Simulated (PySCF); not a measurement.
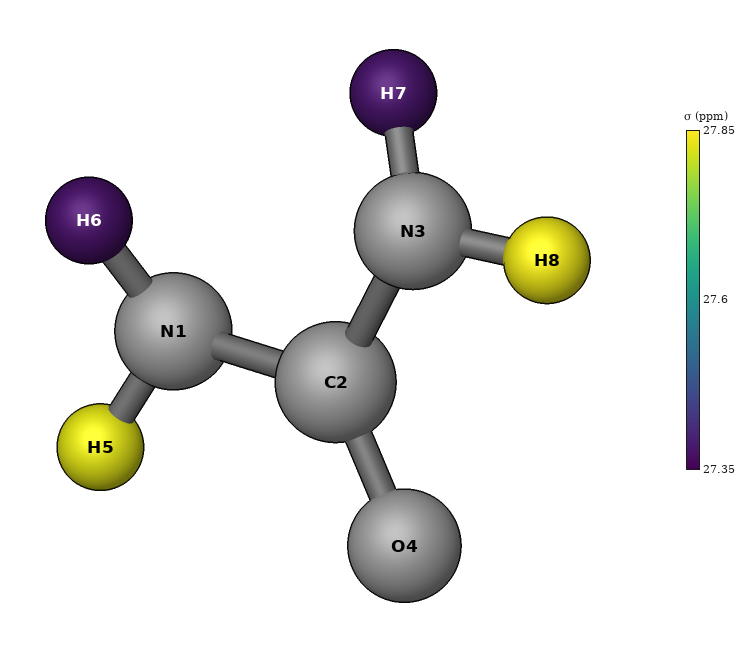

Atoms are coloured by their isotropic NMR shieldings (H only, the others grey). The computed structure is the end point of a PBE0-D3(BJ)/def2-TZVP optimisation. No frequency run is at hand to confirm it as a minimum. Method: GIAO WP04/pcSseg-2 NMR shielding, non-relativistic, IEF-PCM chloroform (PySCF 2.14.0).

Give the isotropic NMR shieldings of the H atoms atom by atom.

| atom | σ (ppm) |
| --- | --- |
| H5 | 27.83 |
| H6 | 27.38 |
| H7 | 27.38 |
| H8 | 27.83 |

Timing: the WP04/pcSseg-2 NMR shielding run behind this (8 atoms in its input) took 11 s of wall time on one thread of Arm Neoverse V1, with a peak memory of 0.98 GiB. The host was shared with other jobs, which can slow a run.
